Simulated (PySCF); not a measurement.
C9H9FO2 (SMILES CCOC(=O)c1ccc(F)cc1)

Input

```
{"job": {"xc": "PBE0", "basis": "6-31G*", "kind": "nmr", "pop": true}, "charge": 0, "multiplicity": 1}
C      3.503131     0.591174    -0.059494
C      2.782612    -0.741757     0.083518
O      1.401020    -0.625290    -0.257570
C      0.573531    -0.201630     0.705274
O      0.926561     0.054421     1.830611
C     -0.831608    -0.093050     0.235173
C     -1.192418    -0.371690    -1.080824
C     -2.510253    -0.251651    -1.477564
C     -3.454305     0.148197    -0.546428
F     -4.738364     0.267051    -0.932963
C     -3.120738     0.429812     0.767728
C     -1.800778     0.306805     1.153161
H      3.096775     1.310366     0.647341
H      3.381203     0.979232    -1.067934
H      4.561367     0.456654     0.144618
H      2.864493    -1.107143     1.112440
H      3.184414    -1.483782    -0.609671
H     -0.437841    -0.680653    -1.786259
H     -2.814970    -0.461415    -2.490685
H     -3.886325     0.737572     1.462041
H     -1.496427     0.517114     2.167016
```

Run with:

```sh
OMP_NUM_THREADS=1 python ens_run.py task.json out
```

Geometry: GFN2-xTB.

Computed with PySCF 2.14.0, PBE0/6-31G*, SCF density, gas phase, non-relativistic.

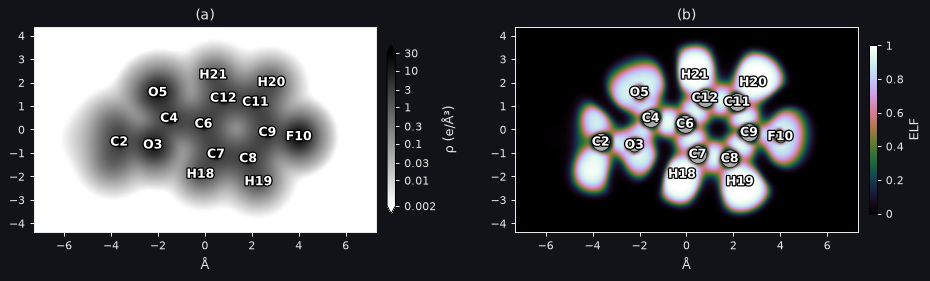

Figure 1. (a) total electron density; (b) electron localisation function on the plane of atoms C6, C12 and C11. Grey discs cover the atomic cores in the ELF map.

Q: Interpret the plot.

A:
- The plane passes through C, O, F and H nuclei.
- C–O (1.21 Å): ρ at the midpoint is about 3.3 e/Å³; the ELF peaks at about 0.85 between the atoms: a short, multiple covalent bond.
- C–F (1.35 Å): ρ is about 2.2 e/Å³ halfway, with its minimum of 1.7 e/Å³ about 0.5 Å from C; the ELF peaks at about 0.85 between the atoms (a shared but strongly polarised pair).
- C–C (1.38 Å): the density is about 2.1 e/Å³ at the midpoint; the ELF peaks at about 0.95 between the atoms; localised, covalent bonding.
- C–H (1.08 Å): ρ is about 2 e/Å³ halfway; the ELF climbs to about 1 towards the hydrogen, as it does in any bond to H (an ordinary covalent bond to hydrogen).
- C–O (1.34 Å): the density is about 2.5 e/Å³ at the midpoint; the ELF peaks at about 0.90 between the atoms; a polar covalent bond.
- The ELF also peaks beside O3, F10 and O5, away from the bonds: lone-pair regions.

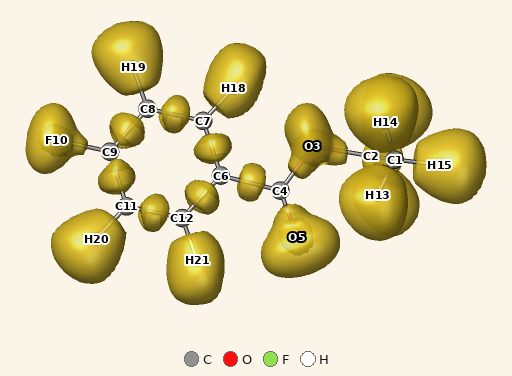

Figure 2. Isosurface of the electron localisation function at 0.75 (yellow), seen across its widest extent. Only the valence region is drawn (cores and ρ < 0.01 e/Å³ removed).

Q: Describe the localisation domains.

A: At this value the surface marks out eight regions between bonded C–C atoms (shared pairs), nine regions around hydrogen nuclei, one region on F in which the atom's valence shell and bonds are merged and two regions on O in which the atom's valence shell and bonds are merged.

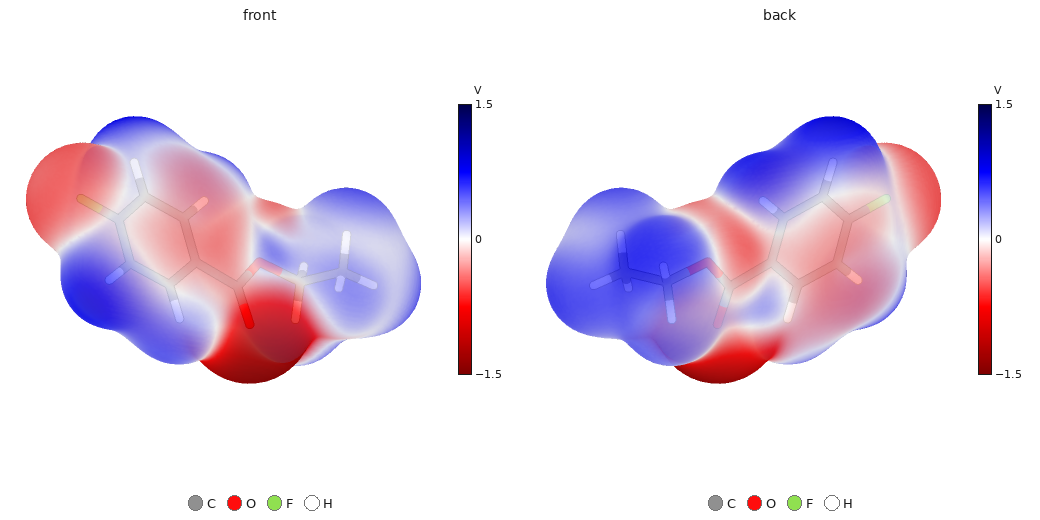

Figure 3. The molecular electrostatic potential painted on the density surface at 0.001 e/bohr³, seen at a tilt and from behind; the colour scale runs from red (negative) to blue (positive).

Q: Which sites attract a positive test charge, and which a negative one?

A: A positive charge is drawn to the negative regions and a negative charge to the positive ones. The most negative region (about −1.4 V, or −32 kcal/mol for a unit charge) lies over O5, the most positive (about +0.8 V, or +18 kcal/mol for a unit charge) over H19 and H20. O5 is the likeliest acceptor of a hydrogen bond.

The PBE0/6-31G* NMR shielding run behind this (21 atoms in its input) took 61 s on one thread of Arm Neoverse V1, with a peak memory of 0.87 GiB. The host was shared with other jobs.
